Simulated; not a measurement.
## 2H-MoS2 3 layers, 2H (AA'): gap against applied field, fitted and tested on a withheld row

System: 2H-MoS2 3 layers, 2H (AA'), 6 S and 3 Mo in the cell. Cell as run: a = 3.151, b = 3.151, c = 33.245 Å, angles 90.0, 90.0, 120.0°, 9 atoms. From the study “3-layer 2H-MoS2 (2H stacking) in a perpendicular field”.

Method: plane-wave DFT, PBE-D3(BJ), built-in PAW; response to a field along the normal, atoms held. The program's warnings: xc potential rough in thin density. Semilocal functionals give gaps that are too small, and excitons are not included. Spin-orbit coupling is left out, which matters for the bands of elements this heavy.

The smaller of the gaps on the path and on the k-mesh, counted as 0 under 0.03 eV.

The table, with one value held back:

```csv
applied field (V/Å),gap (eV)
-0.4,0.7190
-0.3,0.8465
-0.2,0.9324
-0.1,0.9875
-0.05,1.0022
0,1.0072
0.05,1.0022
0.1,0.9875
0.2,?
0.3,0.8465
0.4,0.7190
```

Q: Choose a law, fit it, and give the withheld gap (applied field = 0.2 V/Å).

**Law.** A field shifts band edges to first order where they sit on different layers and to second order through mixing, so the gap is fitted as a parabola in the field. In symbols, E_g = c0 + c1 F + c2 F², with gap in eV.

**Fit.** Least squares on 10 rows gives c0 = 1.00626, c1 = 7.7241e-4 and c2 = -1.79192.

```csv
applied field (V/Å),computed,fit,computed − fit
-0.4,0.7190,0.71924,-0.00024
-0.3,0.8465,0.84476,0.00174
-0.2,0.9324,0.93443,-0.00203
-0.1,0.9875,0.98826,-0.00076
-0.05,1.0022,1.00174,0.00046
0,1.0072,1.00626,0.00094
0.05,1.0022,1.00182,0.00038
0.1,0.9875,0.98842,-0.00092
0.3,0.8465,0.84522,0.00128
0.4,0.7190,0.71986,-0.00086
```

The linear term is 7.7e-4 eV per V/Å and the quadratic one -1.79 eV per (V/Å)².

**Prediction.** At applied field = 0.2 V/Å the law predicts 0.93474 eV. The computed value is 0.9324 eV, 0.00234 below the prediction (0.3 % of it). The row lies between fitted rows, so this is an interpolation. The miss is 2.1 times the rms residual of the fit, 0.00111.

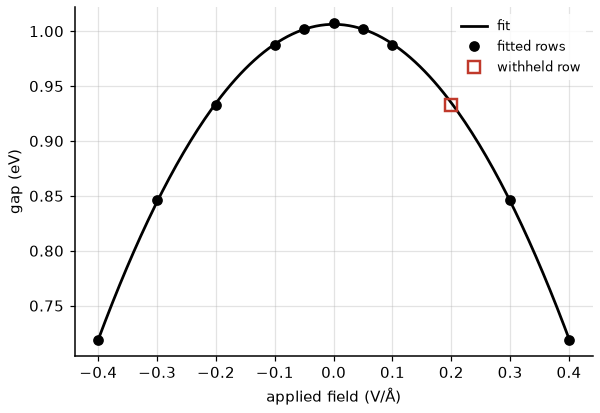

The rows, the fitted law and the withheld row.

Measured cost of this study's runs, whether or not they are used above (PBE-D3(BJ), MoS2, 9 atoms, k-mesh 18×18×1, cutoff 420 eV), all on 4 threads of Intel Xeon at 2.70GHz, shared host:

| run | runs | wall time |
| --- | --- | --- |
| SCF, bands and DOS | 1 | 27 s |
| SCF and bands | 10 | 25 to 30 s each |

[Logs are printed without paths, hosts, clocks, repeated set-up lines and the standing remarks that a program may print on its own settings, such as how far it seeks lower states.]

[Hosts, paths, dates, database ids (printed as entryN), source tags and the programs' standing remarks are cut or masked in the printed files.]

[Maps of the electrostatic potential energy from the program leave out the sawtooth potential of an applied field or a dipole correction, so their vacuum need not be flat; planar profiles and work functions include it.]
